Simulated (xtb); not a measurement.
# C2H5BrOSi: frequency calculation (part 1 of 2)

C2H5BrOSi, computed with GFN2-xTB (xtb 6.7.1).

The geometry was optimised with GFN2-xTB.

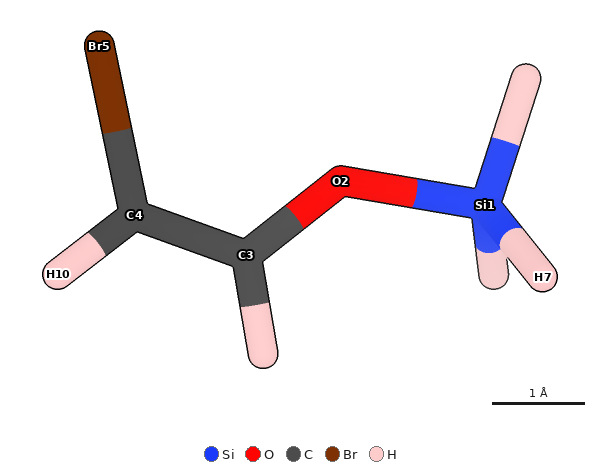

The input geometry (stick view, seen at a tilt; atoms are numbered from 1 in the order of the input).

### The input (struc.tmol)
```
$coord
     -2.279860083055     -0.147417534982      2.675871089731  si
     -0.515403903230      0.639162067132      0.265336445159  o
      1.211786877416     -0.610986250614     -1.076161233452  c
      2.447535482093      0.415437391238     -3.001470901004  c
      1.855994513301      3.778790845108     -4.018804960197  br
     -0.668169363145     -0.879686408275      4.802493281340  h
     -3.886486336950     -2.291840946685      1.985780903540  h
     -3.610888678935      2.225171409008      3.007234565684  h
      1.602997979736     -2.553643603991     -0.545639521224  h
      3.842550204553     -0.575043659724     -4.094639669578  h
$end
```

### File input.inp
```
$chrg 0
$spin 0
$symmetry
   desy=0.001
$end
```

Machine: 1 thread of Intel Xeon @ 2.70GHz, 189 GiB of memory available, shared host.

Launched with:
```bash
xtb struc.tmol --hess -I input.inp > struc.out 2> xtb.err
```

### Output
```
* xtb version 6.7.1
   ID    Z sym.   atoms
    1   14 si     1
    2    8 o      2
    3    6 c      3, 4
    4   35 br     5
    5    1 h      6-10

           -------------------------------------------------
          |                Calculation Setup                |
           -------------------------------------------------

          program call               : xtb struc.tmol --hess -I input.inp
          coordinate file            : struc.tmol
          omp threads                :                     1

           -------------------------------------------------
          |                 G F N 2 - x T B                 |
           -------------------------------------------------

      * Hamiltonian:
        H0-scaling (s, p, d)           1.850000    2.230000    2.230000
        zeta-weighting                 0.500000
      * Dispersion:
        s8                             2.700000
        a1                             0.520000
        a2                             5.000000
        s9                             5.000000
      * Repulsion:
        kExp                           1.500000    1.000000
        rExp                           1.000000
      * Coulomb:
        alpha                          2.000000
        third order                    shell-resolved
        anisotropic                    true
        a3                             3.000000
        a5                             4.000000
        cn-shift                       1.200000
        cn-exp                         4.000000
        max-rad                        5.000000

          ...................................................
          :                      SETUP                      :
          :.................................................:
          :  # basis functions                  37          :
          :  # atomic orbitals                  35          :
          :  # shells                           17          :
          :  # electrons                        30          :
          :  max. iterations                   250          :
          :  Hamiltonian                  GFN2-xTB          :
          :  restarted?                      false          :
          :  GBSA solvation                  false          :
          :  PC potential                    false          :
          :  electronic temp.          300.0000000     K    :
          :  accuracy                    1.0000000          :
          :  -> integral cutoff          0.2500000E+02      :
          :  -> integral neglect         0.1000000E-07      :
          :  -> SCF convergence          0.1000000E-05 Eh   :
          :  -> wf. convergence          0.1000000E-03 e    :
          :  Broyden damping             0.4000000          :
          :  net charge                          0          :
          :  unpaired electrons                  0          :
          ...................................................

 iter      E             dE          RMSdq      gap      omega  full diag
   1    -16.8058703 -0.168059E+02  0.769E+00    4.77       0.0  T
   2    -16.8781208 -0.722505E-01  0.444E+00    4.08       1.0  T
   3    -16.8798772 -0.175645E-02  0.205E+00    4.22       1.0  T
   4    -16.8806086 -0.731306E-03  0.124E+00    4.14       1.0  T
   5    -16.8802995  0.309056E-03  0.793E-01    4.15       1.0  T
   6    -16.8827546 -0.245514E-02  0.251E-01    4.15       1.0  T
   7    -16.8828069 -0.522843E-04  0.175E-01    4.14       1.0  T
   8    -16.8828628 -0.558669E-04  0.107E-01    4.15       1.0  T
   9    -16.8828817 -0.189426E-04  0.623E-02    4.16       1.0  T
  10    -16.8828879 -0.614124E-05  0.223E-02    4.16       1.4  T
  11    -16.8828884 -0.555737E-06  0.643E-03    4.16       4.9  T
  12    -16.8828885 -0.193891E-07  0.160E-03    4.16      19.7  T
  13    -16.8828885 -0.203007E-08  0.994E-04    4.16      31.8  T
  14    -16.8828885 -0.279240E-08  0.343E-04    4.16      92.1  T

   *** convergence criteria satisfied after 14 iterations ***

         #    Occupation            Energy/Eh            Energy/eV
      -------------------------------------------------------------
         1        2.0000           -0.8319090             -22.6374
       ...           ...                  ...                  ...
         9        2.0000           -0.4917277             -13.3806
        10        2.0000           -0.4669380             -12.7060
        11        2.0000           -0.4555744             -12.3968
        12        2.0000           -0.4374584             -11.9038
        13        2.0000           -0.4356130             -11.8536
        14        2.0000           -0.4059773             -11.0472
        15        2.0000           -0.3913059             -10.6480 (HOMO)
        16                         -0.2385170              -6.4904 (LUMO)
        17                         -0.2005871              -5.4583
        18                         -0.1926231              -5.2415
        19                         -0.1839132              -5.0045
        20                         -0.1708788              -4.6498
       ...                                ...                  ...
        35                          0.7638049              20.7842
      -------------------------------------------------------------
                  HL-Gap            0.1527889 Eh            4.1576 eV
             Fermi-level           -0.3149114 Eh           -8.5692 eV

 SCC (total)                   0 d,  0 h,  0 min,  0.014 sec
 SCC setup                      ...        0 min,  0.000 sec (  0.817%)
 Dispersion                     ...        0 min,  0.000 sec (  0.492%)
 classical contributions        ...        0 min,  0.000 sec (  0.149%)
 integral evaluation            ...        0 min,  0.002 sec ( 13.923%)
 iterations                     ...        0 min,  0.008 sec ( 55.510%)
 molecular gradient             ...        0 min,  0.004 sec ( 27.982%)
 printout                       ...        0 min,  0.000 sec (  1.028%)

         :::::::::::::::::::::::::::::::::::::::::::::::::::::
         ::                     SUMMARY                     ::
         :::::::::::::::::::::::::::::::::::::::::::::::::::::
         :: total energy             -16.734176518936 Eh    ::
         :: gradient norm              0.000108550855 Eh/a0 ::
         :: HOMO-LUMO gap              4.157597603224 eV    ::
         ::.................................................::
         :: SCC energy               -16.882882693720 Eh    ::
         :: -> isotropic ES            0.031474927258 Eh    ::
         :: -> anisotropic ES          0.002702139421 Eh    ::
         :: -> anisotropic XC         -0.001616608053 Eh    ::
         :: -> dispersion             -0.006786645232 Eh    ::
         :: repulsion energy           0.148706174785 Eh    ::
         :: add. restraining           0.000000000000 Eh    ::
         :: total charge               0.000000000000 e     ::
         :::::::::::::::::::::::::::::::::::::::::::::::::::::

           -------------------------------------------------
          |                Numerical Hessian                |
           -------------------------------------------------
step length          :   0.00500
SCC accuracy         :   0.30000
Hessian scale factor :   1.00000
frozen atoms in %    :   0.00000    0
RMS gradient         :   0.00011
estimated CPU  time      0.01 min

writing file <hessian>.

 projected vibrational frequencies (cm⁻¹)
eigval :       -0.00     0.00     0.00     0.00     0.00     0.00
eigval :       14.43    80.80   112.65   187.45   392.93   512.97
eigval :      599.35   612.96   648.66   730.60   738.72   794.48
eigval :      825.11   838.90   845.65  1119.91  1242.93  1288.20
eigval :     1663.07  2242.86  2269.94  2385.72  3002.61  3127.21
           -------------------------------------------------
          |                Property Printout                |
           -------------------------------------------------

    * Orbital Energies and Occupations

         #    Occupation            Energy/Eh            Energy/eV
      -------------------------------------------------------------
         1        2.0000           -0.8319098             -22.6374
       ...           ...                  ...                  ...
         3        2.0000           -0.7085953             -19.2819
         4        2.0000           -0.6427426             -17.4899
         5        2.0000           -0.5988927             -16.2967
         6        2.0000           -0.5592628             -15.2183
         7        2.0000           -0.5502152             -14.9721
         8        2.0000           -0.5367190             -14.6049
         9        2.0000           -0.4917278             -13.3806
        10        2.0000           -0.4669377             -12.7060
        11        2.0000           -0.4555739             -12.3968
        12        2.0000           -0.4374573             -11.9038
        13        2.0000           -0.4356124             -11.8536
        14        2.0000           -0.4059784             -11.0472
        15        2.0000           -0.3913065             -10.6480 (HOMO)
        16                         -0.2385168              -6.4904 (LUMO)
        17                         -0.2005868              -5.4582
        18                         -0.1926222              -5.2415
        19                         -0.1839118              -5.0045
        20                         -0.1708773              -4.6498
        21                         -0.0590473              -1.6068
        22                         -0.0291693              -0.7937
        23                          0.0444840               1.2105
        24                          0.0465210               1.2659
        25                          0.0487266               1.3259
        26                          0.0840569               2.2873
       ...                                ...                  ...
        35                          0.7638064              20.7842
      -------------------------------------------------------------
                  HL-Gap            0.1527897 Eh            4.1576 eV
             Fermi-level           -0.3149116 Eh           -8.5692 eV
```
